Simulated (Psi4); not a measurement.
Polarizability calculation, with input and output: SiNH₂F₂ (part 1 of 2)

The run: polarizability calculation of SiNH₂F₂, multiplicity 2, SMILES [NH][SiH](F)F. Method and program: HF/def2-QZVPD, UHF (Psi4 1.11).

The geometry comes from this level: PBE0-D4/def2-TZVP.

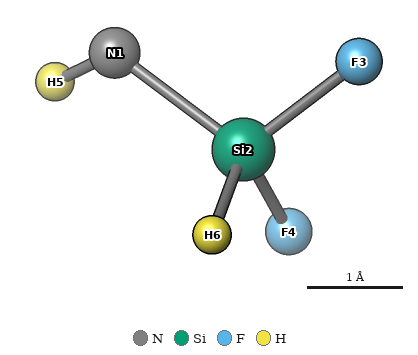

Fig. 1: The structure (ball-and-stick view, seen at a tilt; atoms are numbered from 1 in the order of the input). Bond lengths as drawn: F–Si 1.58 to 1.59 Å, H–N 1.02 Å, H–Si 1.47 Å and N–Si 1.73 Å.

### Results in brief

| quantity | value |
| --- | --- |
| outcome | converged |
| total energy | −543.697446 hartree |
| basis functions | 337 |
| ⟨S²⟩ | 0.759 |
| dipole moment | 2.00 D |
| hardware | 1 thread of Intel Xeon (Granite Rapids), 12 GiB of memory available, shared host |
| wall time | 26 s |
| peak memory | 0.68 GiB |

### The input (f2h2nsi.dat)
```
memory 1600 MB

molecule m {
  0 2
  N     -0.025400     1.001700    -0.903700
  Si     0.188000    -0.244900     0.273000
  F      1.578700    -0.941400    -0.004700
  F     -0.908600    -1.390200     0.207400
  H     -0.977800     1.156700    -1.236500
  H      0.187200     0.354100     1.618300
  units angstrom
  symmetry c1
}

set globals {
  basis     def2-QZVPD
  reference uhf
  puream    true
  scf_type  df
  maxiter   100
}

energy_value = properties('scf', properties=['dipole_polarizabilities'])
```

Command:
```bash
psi4 -n 1 f2h2nsi.dat f2h2nsi.out
```

### The program's output
```
Psi4 1.11 release

   => Loading Basis Set <=

    Name: DEF2-QZVPD
    Role: ORBITAL
    Keyword: BASIS

         ---------------------------------------------------------
                                   SCF
                              UHF Reference
                        1 Threads,   1525 MiB Core
         ---------------------------------------------------------

  ==> Geometry <==

    Molecular point group: c1
    Full point group: C1

    Geometry (in Angstrom), charge = 0, multiplicity = 2:

       Center              X                  Y                   Z               Mass
    ------------   -----------------  -----------------  -----------------  -----------------
         N           -0.230760690829     1.435870729442    -0.894173353956    14.003074004430
         SI          -0.017360690829     0.189270729442     0.282526646044    27.976926534650
         F            1.373339309171    -0.507229270558     0.004826646044    18.998403162730
         F           -1.113960690829    -0.956029270558     0.216926646044    18.998403162730
         H           -1.183160690829     1.590870729442    -1.226973353956     1.007825032230
         H           -0.018160690829     0.788270729442     1.627826646044     1.007825032230

  Running in c1 symmetry.

  Rotational constants: A =      0.23946  B =      0.22821  C =      0.13326 [cm^-1]
  Rotational constants: A =   7178.93790  B =   6841.48720  C =   3994.93146 [MHz]
  Nuclear repulsion =  175.745953143268252

  Charge       = 0
  Multiplicity = 2
  Electrons    = 41
  Nalpha       = 21
  Nbeta        = 20

  ==> Algorithm <==

  SCF Algorithm Type is DF.
  DIIS enabled.
  MOM disabled.
  Fractional occupation disabled.
  Guess Type is SAD.
  Energy threshold   = 1.00e-06
  Density threshold  = 1.00e-06
  Integral threshold = 1.00e-12

  ==> Primary Basis <==

  Basis Set: DEF2-QZVPD
    Blend: DEF2-QZVPD
    Number of shells: 105
    Number of basis functions: 337
    Number of Cartesian functions: 412
    Spherical Harmonics?: true
    Max angular momentum: 4

   => Loading Basis Set <=

    Name: (DEF2-QZVPD AUX)
    Role: JKFIT
    Keyword: DF_BASIS_SCF

  ==> Integral Setup <==

  DFHelper Memory: AOs need 0.345 GiB; user supplied 1.118 GiB.
  SCF_SUBTYPE=INCORE selected. In-core MEM_DF algorithm will be used.
  Using in-core AOs.

  ==> MemDFJK: Density-Fitted J/K Matrices <==

    J tasked:                   Yes
    K tasked:                   Yes
    wK tasked:                   No
    Memory [MiB]:              1144
    Algorithm:                 Core
    Schwarz Cutoff:           1E-12
    Mask sparsity (%):       4.1050
    Fitting Condition:        1E-10

   => Auxiliary Basis Set <=

  Basis Set: (DEF2-QZVPD AUX)
    Blend: DEF2-UNIVERSAL-JKFIT
    Number of shells: 125
    Number of basis functions: 395
    Number of Cartesian functions: 474
    Spherical Harmonics?: true
    Max angular momentum: 4

  Minimum eigenvalue in the overlap matrix is 5.4870656381E-05.
  Reciprocal condition number of the overlap matrix is 5.3003849188E-06.
    Using symmetric orthogonalization.

  ==> Pre-Iterations <==

  SCF Guess: Superposition of Atomic Densities via on-the-fly atomic UHF (no occupation information).

   -------------------------
    Irrep   Nso     Nmo
   -------------------------
     A        337     337
   -------------------------
    Total     337     337
   -------------------------

  ==> Iterations <==

                           Total Energy        Delta E     RMS |[F,P]|

   @DF-UHF iter SAD:  -542.46493696953507   -5.42465e+02   0.00000e+00
   @DF-UHF iter   1:  -543.51945017001469   -1.05451e+00   1.68364e-03 DIIS/ADIIS
   @DF-UHF iter   2:  -543.64417958148442   -1.24729e-01   1.04440e-03 DIIS/ADIIS
   @DF-UHF iter   3:  -543.68933049164559   -4.51509e-02   1.81724e-04 DIIS/ADIIS
   @DF-UHF iter   4:  -543.69512425704670   -5.79377e-03   7.62459e-05 DIIS
   @DF-UHF iter   5:  -543.69611601339443   -9.91756e-04   4.33253e-05 DIIS
   @DF-UHF iter   6:  -543.69654220705149   -4.26194e-04   2.74889e-05 DIIS
   @DF-UHF iter   7:  -543.69685282557020   -3.10619e-04   1.76023e-05 DIIS
   @DF-UHF iter   8:  -543.69703151155363   -1.78686e-04   1.33152e-05 DIIS
   @DF-UHF iter   9:  -543.69715754508275   -1.26034e-04   1.09273e-05 DIIS
   @DF-UHF iter  10:  -543.69732367325594   -1.66128e-04   7.55689e-06 DIIS
   @DF-UHF iter  11:  -543.69741981869288   -9.61454e-05   4.21245e-06 DIIS
   @DF-UHF iter  12:  -543.69744230538652   -2.24867e-05   2.12192e-06 DIIS
   @DF-UHF iter  13:  -543.69744596525766   -3.65987e-06   8.48015e-07 DIIS
   @DF-UHF iter  14:  -543.69744628374337   -3.18486e-07   3.76405e-07 DIIS
  Energy and wave function converged.

  ==> Post-Iterations <==

   @Spin Contamination Metric:   8.723096859E-03
   @S^2 Expected:                7.500000000E-01
   @S^2 Observed:                7.587230969E-01
   @S   Expected:                5.000000000E-01
   @S   Observed:                5.000000000E-01

    Orbital Energies [Eh]
    ---------------------

    Alpha Occupied:

       1A    -68.861613     2A    -26.305602     3A    -26.301859
       4A    -15.608751     5A     -6.199088     6A     -4.307833
       7A     -4.307111     8A     -4.306281     9A     -1.618985
      10A     -1.599367    11A     -1.180614    12A     -0.804832
      13A     -0.732066    14A     -0.712463    15A     -0.706661
      16A     -0.675816    17A     -0.659764    18A     -0.648940
      19A     -0.574734    20A     -0.525467    21A     -0.496752

    Alpha Virtual:

      22A      0.050247    23A      0.075313    24A      0.081858
      25A      0.085289    26A      0.114181    27A      0.117174
      28A      0.120065    29A      0.133419    30A      0.137290
      31A      0.169672    32A      0.171424    33A      0.178616
      34A      0.182164    35A      0.190347    36A      0.194154
      37A      0.197529    38A      0.213635    39A      0.230972
      40A      0.252598    41A      0.270998    42A      0.288648
      43A      0.298229    44A      0.321216    45A      0.325175
      46A      0.341691    47A      0.343795    48A      0.370465
      49A      0.377609    50A      0.390864    51A      0.397826
      52A      0.422140    53A      0.426291    54A      0.451688
      55A      0.476781    56A      0.483459    57A      0.494862
      58A      0.504174    59A      0.517465    60A      0.519923
      61A      0.533958    62A      0.560502    63A      0.583208
      64A      0.587139    65A      0.594910    66A      0.610447
      67A      0.612068    68A      0.639486    69A      0.640894
      70A      0.666768    71A      0.678586    72A      0.711619
      73A      0.720936    74A      0.744989    75A      0.756581
      76A      0.796124    77A      0.846338    78A      0.854320
      79A      0.861719    80A      0.897496    81A      0.905849
      82A      0.915457    83A      0.923870    84A      0.928546
      85A      0.957082    86A      0.964617    87A      0.981053
      88A      0.985648    89A      1.013140    90A      1.047423
      91A      1.064315    92A      1.084290    93A      1.104388
      94A      1.128187    95A      1.152219    96A      1.172481
      97A      1.190478    98A      1.205147    99A      1.213358
     100A      1.219603   101A      1.262380   102A      1.301820
     103A      1.351745   104A      1.376081   105A      1.383274
     106A      1.434050   107A      1.447519   108A      1.457266
     109A      1.486637   110A      1.551814   111A      1.566870
     112A      1.625388   113A      1.669056   114A      1.716309
     115A      1.778898   116A      1.820936   117A      1.878188
     118A      1.911558   119A      1.935564   120A      1.998621
     121A      2.022218   122A      2.039194   123A      2.063233
     124A      2.083394   125A      2.093020   126A      2.121730
     127A      2.141579   128A      2.160648   129A      2.167235
     130A      2.173244   131A      2.196112   132A      2.211558
     133A      2.255343   134A      2.297277   135A      2.319790
     136A      2.365637   137A      2.385080   138A      2.403349
     139A      2.430313   140A      2.451070   141A      2.474447
     142A      2.489194   143A      2.532682   144A      2.602416
     145A      2.609777   146A      2.645119   147A      2.675795
     148A      2.705028   149A      2.735123   150A      2.748625
     151A      2.764232   152A      2.769585   153A      2.785530
     154A      2.801268   155A      2.884927   156A      2.931536
     157A      2.950918   158A      2.968093   159A      3.029497
     160A      3.071586   161A      3.089055   162A      3.149753
     163A      3.159896   164A      3.180265   165A      3.244074
     166A      3.263278   167A      3.304442   168A      3.325568
     169A      3.378490   170A      3.474500   171A      3.534800
     172A      3.576484   173A      3.608729   174A      3.640476
     175A      3.698389   176A      3.736952   177A      3.796902
     178A      3.906425   179A      3.953956   180A      4.052732
     181A      4.094495   182A      4.183429   183A      4.212409
     184A      4.263955   185A      4.348106   186A      4.523571
     187A      4.555370   188A      4.626096   189A      4.660087
     190A      4.689862   191A      4.734778   192A      4.786501
     193A      4.803805   194A      4.929450   195A      5.006988
     196A      5.039310   197A      5.043426   198A      5.077264
     199A      5.099228   200A      5.185072   201A      5.217016
     202A      5.263944   203A      5.415379   204A      5.499886
     205A      5.616766   206A      5.725754   207A      5.738408
     208A      5.800378   209A      5.835957   210A      5.917836
     211A      5.990556   212A      6.015096   213A      6.036515
     214A      6.096503   215A      6.165468   216A      6.186649
     217A      6.207850   218A      6.225380   219A      6.290058
     220A      6.318927   221A      6.411359   222A      6.445651
     223A      6.509636   224A      6.561151   225A      6.605826
     226A      6.662474   227A      6.665585   228A      6.734244
     229A      6.981100   230A      7.035715   231A      7.075232
     232A      7.109686   233A      7.136937   234A      7.217247
     235A      7.244416   236A      7.265199   237A      7.329084
     238A      7.434500   239A      7.444136   240A      7.457280
     241A      7.599513   242A      7.674482   243A      7.694479
     244A      7.739225   245A      7.744134   246A      7.815159
     247A      7.911872   248A      7.944425   249A      8.056743
     250A      8.182013   251A      8.204084   252A      8.307949
     253A      8.377304   254A      8.392859   255A      8.534231
     256A      8.540531   257A      8.617030   258A      8.719342
     259A      8.845298   260A      8.866661   261A      9.008837
     262A      9.021928   263A      9.067320   264A      9.128172
     265A      9.196374   266A      9.210189   267A      9.349233
     268A      9.442506   269A      9.589840   270A      9.708321
     271A      9.768470   272A      9.875516   273A      9.946768
     274A      9.996789   275A     10.150113   276A     10.270154
     277A     10.793990   278A     11.785952   279A     11.898603
     280A     11.972059   281A     11.982032   282A     11.984374
     283A     11.986638   284A     11.987144   285A     11.988430
     286A     11.991970   287A     11.998587   288A     12.015020
     289A     12.032459   290A     12.040419   291A     12.049403
     292A     12.057908   293A     12.080687   294A     12.084879
     295A     12.136366   296A     12.149564   297A     12.153153
     298A     12.177366   299A     13.381605   300A     13.509238
     301A     13.580248   302A     15.221550   303A     15.279163
     304A     15.305209   305A     15.319448   306A     15.337926
     307A     15.401604   308A     15.465162   309A     15.529595
     310A     15.561386   311A     15.676230   312A     15.777462
     313A     15.798347   314A     15.857007   315A     15.868799
```
